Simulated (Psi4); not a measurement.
## Single-point calculation, with input and output: GeHSF

GeHSF, computed with PBE/def2-TZVPP, RKS, dispersion D4 (Psi4 1.11).

The geometry was optimised with PBE0/def2-TZVP.

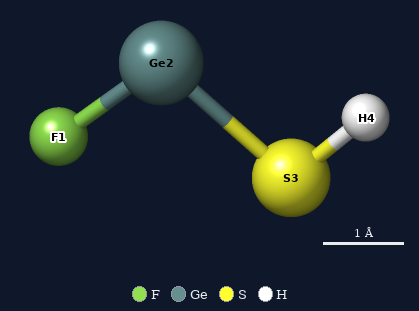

*The input geometry (ball-and-stick view, seen at a tilt; atoms are numbered from 1 in the order of the input). Sticks mark near contacts.*

Bond lengths as drawn: F–Ge 1.76 Å, Ge–S 2.24 Å and H–S 1.34 Å.

### The input (fgehs.inp)
```
memory 3300 mb

molecule mol {
  F     -3.60431432     0.82050963     1.14781398
  Ge    -0.55995987    -0.13925203     2.06219765
  S      1.04777944    -0.09574864    -1.84338059
  H      3.33364318    -0.83441991    -1.01346768
  units au
  symmetry c1
}

set globals {
  scf_type df
  dft_radial_points 99
  dft_spherical_points 590
}

E = energy("pbe-d4/def2-TZVPP")
```

Hardware: 2 threads of AMD EPYC (Zen 3), 189 GiB of memory available, shared host.

Run as:
```bash
psi4 -i fgehs.inp -o fgehs.out -n 2
```

### The program's output
```
Psi4 1.11 release

   => Loading Basis Set <=

    Name: DEF2-TZVPP
    Role: ORBITAL
    Keyword: BASIS

   => PBE-D4(BJ,EEQ)ATM: Empirical Dispersion <=

        a1 =       0.385750
        a2 =       4.806885
       alp =      16.000000
        s6 =       1.000000
        s8 =       0.959481
        s9 =       1.000000
        ga =       3.000000
        gc =       2.000000
        wf =       6.000000

         ---------------------------------------------------------
                                   SCF
                              RKS Reference
                        2 Threads,   3147 MiB Core
         ---------------------------------------------------------

  ==> Geometry <==

    Molecular point group: c1
    Full point group: C1

    Geometry (in Bohr), charge = 0, multiplicity = 1:

       Center              X                  Y                   Z               Mass
    ------------   -----------------  -----------------  -----------------  -----------------
         F           -3.024409593992     0.809449480168     0.240037229099    18.998403162730
         GE           0.019944856008    -0.150312179832     1.154420899099    73.921177761000
         S            1.627684166008    -0.106808789832    -2.751157340901    31.972071174400
         H            3.913547906008    -0.845480059832    -1.921244430901     1.007825032230

  Running in c1 symmetry.

  Rotational constants: A =      0.38775  B =      0.12562  C =      0.09488 [cm^-1]
  Rotational constants: A =  11624.36583  B =   3766.00495  C =   2844.46813 [MHz]
  Nuclear repulsion =  247.529980672909915

  Charge       = 0
  Multiplicity = 1
  Electrons    = 58
  Nalpha       = 29
  Nbeta        = 29

  ==> Algorithm <==

  SCF Algorithm Type is DF.
  DIIS enabled.
  MOM disabled.
  Fractional occupation disabled.
  Guess Type is SAD.
  Energy threshold   = 1.00e-06
  Density threshold  = 1.00e-06
  Integral threshold = 1.00e-12

  ==> Primary Basis <==

  Basis Set: DEF2-TZVPP
    Blend: DEF2-TZVPP
    Number of shells: 47
    Number of basis functions: 135
    Number of Cartesian functions: 154
    Spherical Harmonics?: true
    Max angular momentum: 3

  ==> DFT Potential <==

   => LibXC <=

    Version 7.1.2

   => Composite Functional: PBE-D4BJEEQATM <=

    PBE GGA Exchange-Correlation Functional

    Deriv               =              1
    GGA                 =           TRUE
    Meta                =          FALSE

    Exchange Hybrid     =          FALSE
    MP2 Hybrid          =          FALSE

   => Exchange Functionals <=

    1.0000     XC_GGA_X_PBE

   => Correlation Functionals <=

    1.0000     XC_GGA_C_PBE

   => LibXC Density Thresholds  <==

    XC_GGA_C_PBE:  1.00E-12
    XC_GGA_X_PBE:  1.00E-15

   => Molecular Quadrature <=

    Radial Scheme          =       TREUTLER
    Pruning Scheme         =           NONE
    Nuclear Scheme         =       TREUTLER

    Blocking Scheme        =         OCTREE
    BS radius alpha        =              1
    Pruning alpha          =              1
    Radial Points          =             99
    Spherical Points       =            590
    Total Points           =         220790
    Total Blocks           =           1665
    Max Points             =            256
    Max Functions          =            128
    Weights Tolerance      =       1.00E-15

   => Loading Basis Set <=

    Name: (DEF2-TZVPP AUX)
    Role: JKFIT
    Keyword: DF_BASIS_SCF

  ==> Integral Setup <==

  DFHelper Memory: AOs need 0.069 GiB; user supplied 1.706 GiB.
  SCF_SUBTYPE=INCORE selected. In-core MEM_DF algorithm will be used.
  Using in-core AOs.

  ==> MemDFJK: Density-Fitted J/K Matrices <==

    J tasked:                   Yes
    K tasked:                    No
    wK tasked:                   No
    Memory [MiB]:              1746
    Algorithm:                 Core
    Schwarz Cutoff:           1E-12
    Mask sparsity (%):       5.6077
    Fitting Condition:        1E-10

   => Auxiliary Basis Set <=

  Basis Set: (DEF2-TZVPP AUX)
    Blend: DEF2-UNIVERSAL-JKFIT
    Number of shells: 129
    Number of basis functions: 489
    Number of Cartesian functions: 639
    Spherical Harmonics?: true
    Max angular momentum: 5

  Cached 100.0% of DFT collocation blocks in 0.599 [GiB].

  Minimum eigenvalue in the overlap matrix is 3.1285466525E-03.
  Reciprocal condition number of the overlap matrix is 6.7712224072E-04.
    Using symmetric orthogonalization.

  ==> Pre-Iterations <==

  SCF Guess: Superposition of Atomic Densities via on-the-fly atomic UHF (no occupation information).

   -------------------------
    Irrep   Nso     Nmo
   -------------------------
     A        135     135
   -------------------------
    Total     135     135
   -------------------------

  ==> Iterations <==

                           Total Energy        Delta E     RMS |[F,P]|

   @DF-RKS iter SAD: -2571.83324775184565   -2.57183e+03   0.00000e+00
   @DF-RKS iter   1: -2573.58702291085774   -1.75378e+00   2.33838e-02 ADIIS/DIIS
   @DF-RKS iter   2: -2553.33221255093940    2.02548e+01   8.32048e-02 ADIIS/DIIS
   @DF-RKS iter   3: -2574.36413204619748   -2.10319e+01   1.89005e-02 ADIIS/DIIS
   @DF-RKS iter   4: -2575.18211648154011   -8.17984e-01   1.00734e-03 ADIIS/DIIS
   @DF-RKS iter   5: -2575.16472617803765    1.73903e-02   1.58141e-03 ADIIS/DIIS
   @DF-RKS iter   6: -2575.19299169494570   -2.82655e-02   3.45868e-04 ADIIS/DIIS
   @DF-RKS iter   7: -2575.19389326229384   -9.01567e-04   8.29250e-05 DIIS
   @DF-RKS iter   8: -2575.19394227457224   -4.90123e-05   2.63025e-05 DIIS
   @DF-RKS iter   9: -2575.19394549461094   -3.22004e-06   1.65126e-05 DIIS
   @DF-RKS iter  10: -2575.19394812287283   -2.62826e-06   2.34805e-06 DIIS
   @DF-RKS iter  11: -2575.19394817953253   -5.66597e-08   7.74225e-07 DIIS
  Energy and wave function converged.

  ==> Post-Iterations <==

   Electrons on quadrature grid:
      Ntotal   =   58.0000005136 ; deviation = 5.136e-07

    Orbital Energies [Eh]
    ---------------------

    Doubly Occupied:

       1A   -397.096112     2A    -88.054869     3A    -49.199627
       4A    -43.814788     5A    -43.812825     6A    -43.811915
       7A    -24.228619     8A     -7.682418     9A     -6.003212
      10A     -5.702979    11A     -5.698698    12A     -5.696960
      13A     -4.222775    14A     -4.217842    15A     -4.214411
      16A     -1.137850    17A     -1.125762    18A     -1.124706
      19A     -1.123039    20A     -1.119399    21A     -1.034133
      22A     -0.674967    23A     -0.475051    24A     -0.381863
      25A     -0.353933    26A     -0.348409    27A     -0.338675
      28A     -0.254832    29A     -0.239020

    Virtual:

      30A     -0.116201    31A     -0.036565    32A     -0.017572
      33A     -0.002516    34A      0.146870    35A      0.155539
      36A      0.159622    37A      0.170282    38A      0.176719
      39A      0.210134    40A      0.227388    41A      0.250140
      42A      0.251581    43A      0.292362    44A      0.300452
      45A      0.313903    46A      0.361646    47A      0.394126
      48A      0.431240    49A      0.444356    50A      0.464054
      51A      0.569110    52A      0.578194    53A      0.622625
      54A      0.652677    55A      0.745130    56A      0.760835
      57A      0.775807    58A      0.825813    59A      0.840221
      60A      0.863192    61A      0.904780    62A      0.946664
      63A      0.948229    64A      0.982155    65A      1.052537
      66A      1.071428    67A      1.082773    68A      1.103659
      69A      1.151206    70A      1.189755    71A      1.290224
      72A      1.377614    73A      1.450196    74A      1.466670
      75A      1.474291    76A      1.550304    77A      1.603824
      78A      1.681441    79A      1.715368    80A      1.720976
      81A      1.806756    82A      1.822031    83A      1.894716
      84A      1.901052    85A      1.974207    86A      1.997297
      87A      2.126506    88A      2.247108    89A      2.267983
      90A      2.309340    91A      2.392274    92A      2.480745
      93A      2.543792    94A      2.584635    95A      2.587918
      96A      2.672444    97A      2.701346    98A      3.151271
      99A      3.203935   100A      3.221877   101A      3.256322
     102A      3.322202   103A      3.512353   104A      3.594488
     105A      3.602935   106A      3.847869   107A      3.862403
     108A      3.886301   109A      3.916337   110A      3.998791
     111A      4.479218   112A      4.566090   113A      5.292755
     114A      6.604342   115A      6.610399   116A      6.611389
     117A      6.681356   118A      6.748519   119A      6.749421
     120A      6.749546   121A      6.755261   122A      6.781530
     123A      6.794478   124A      6.825491   125A      7.084903
     126A      8.135404   127A      8.142222   128A      8.343456
     129A      8.365677   130A      8.657666   131A      8.695108
     132A      8.926078   133A      9.057133   134A     19.588826
     135A     56.394146

    Final Occupation by Irrep:
              A
    DOCC [    29 ]
    NA   [    29 ]
    NB   [    29 ]

  @DF-RKS Final Energy: -2575.19394817953253

   => Energetics <=

    Nuclear Repulsion Energy =            247.5299806729099146
    One-Electron Energy =               -4078.3244644665055603
    Two-Electron Energy =                1370.5806639912170795
    DFT Exchange-Correlation Energy =    -114.9769653172707251
    Empirical Dispersion Energy =          -0.0031630598833380
    VV10 Nonlocal Energy =                  0.0000000000000000
    Total Energy =                      -2575.1939481795325264

Computation Completed

Properties will be evaluated at   0.000000,   0.000000,   0.000000 [a0]

Properties computed using the SCF density matrix

 Multipole Moments:

 ------------------------------------------------------------------------------------
     Multipole            Electronic (a.u.)      Nuclear  (a.u.)        Total (a.u.)
 ------------------------------------------------------------------------------------

 L = 1.  Multiply by 2.5417464519 to convert [e a0] to [Debye]
 Dipole X            :         -2.5993004            3.3750436            0.7757432
 Dipole Y            :         -0.1925132           -0.0793651           -0.2718783
 Dipole Z            :          7.2887473           -6.8379581            0.4507893
 Magnitude           :                                                    0.9375001

 ------------------------------------------------------------------------------------

	total time  =         30 seconds =       0.50 minutes

    Psi4 run time: 0:00:31.12
```

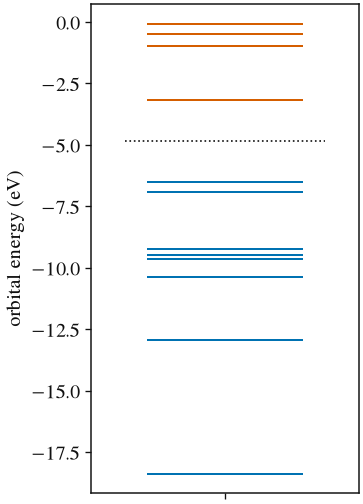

*Orbital energies near the frontier; the dotted line parts filled from empty levels, and levels within 0.02 eV of each other stand side by side.*

Highest filled −6.50 eV, lowest empty −3.16 eV, 3.34 eV apart.

### Summary

| quantity | value |
| --- | --- |
| outcome | converged |
| total energy | −2575.193948 hartree |
| dispersion energy | −0.003163 hartree |
| basis functions | 135 |
| HOMO | −6.50 eV |
| LUMO | −3.16 eV |
| dipole moment | 2.38 D |
| wall time | 34 s (CPU time 62 s) |
| peak memory | 0.97 GiB |
